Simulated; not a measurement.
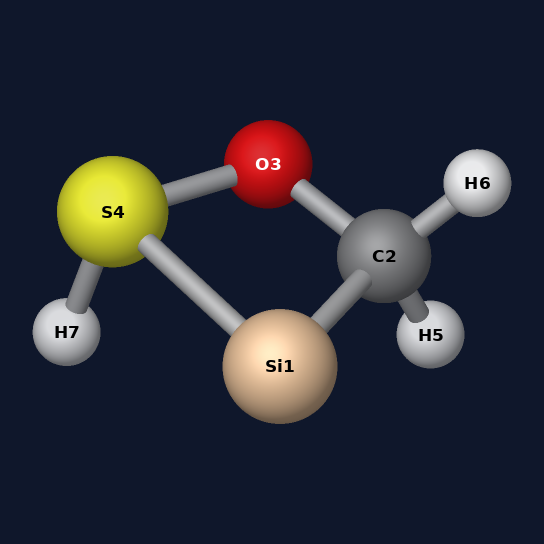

The atoms are numbered. State: charge +1, singlet. Computed geometry: PBE0-D4/def2-TZVP optimisation. No frequency run is at hand to confirm it as a minimum.

How are the neighbours of atom 3 arranged?

Answer. O3 has 2 neighbours (C2 at 1.45, S4 at 1.62 Å); the arrangement is bent.

Describe the coordination of atom 1.

Answer. Si1 has 2 neighbours (C2 at 1.93, S4 at 2.38 Å); the arrangement is bent.

Describe the coordination of atom 4.

Answer. S4 has 3 neighbours (Si1 at 2.38, O3 at 1.62, H7 at 1.37 Å); the arrangement is trigonal pyramidal.

How are the neighbours of atom 2 arranged?

Answer. C2 has 4 neighbours (Si1 at 1.93, O3 at 1.45, H5 at 1.10, H6 at 1.10 Å); the arrangement is tetrahedral.

What is the dihedral angle Si1–C2–O3–S4?

Answer. 3° in size, that is syn (eclipsed).

Run time: the PBE0-D4/def2-TZVP run behind this (7 atoms in its input) took 20 s of wall time on 2 threads of AMD EPYC 7R13. The host was shared, so the time is rough. The program was a development build.
